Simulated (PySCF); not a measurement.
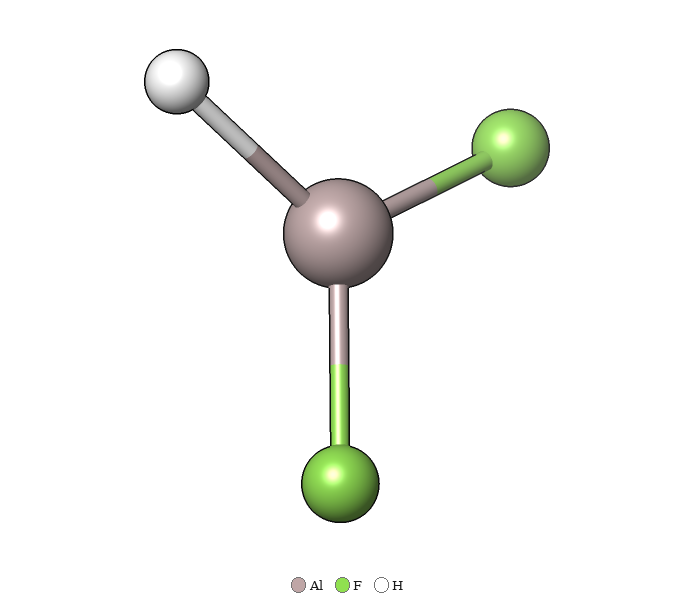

Ball-and-stick drawing of a structure. Every bond is drawn as one stick, whatever its order.

The computed structure is the end point of a PBE0-D4/def2-TZVP optimisation. No frequency run is at hand to confirm it as a minimum.

### Count the atoms of each element.

AlF2H, 4 atoms: 1 aluminium, 2 fluorine and 1 hydrogen.

### How many sets of symmetry-equivalent atoms are there?

3: 1 Al, 2 F, 1 H.

### Which point group does it belong to?

C2v.

### Count the bonded pairs by element.

2 Al–F, 1 Al–H. Sticks follow a distance rule.

Cost: the PBE0-D4/def2-TZVP relaxation behind this (4 atoms in its input) took 47 s of wall time on 4 threads of Arm Neoverse V1. The host was shared, so the time is rough.
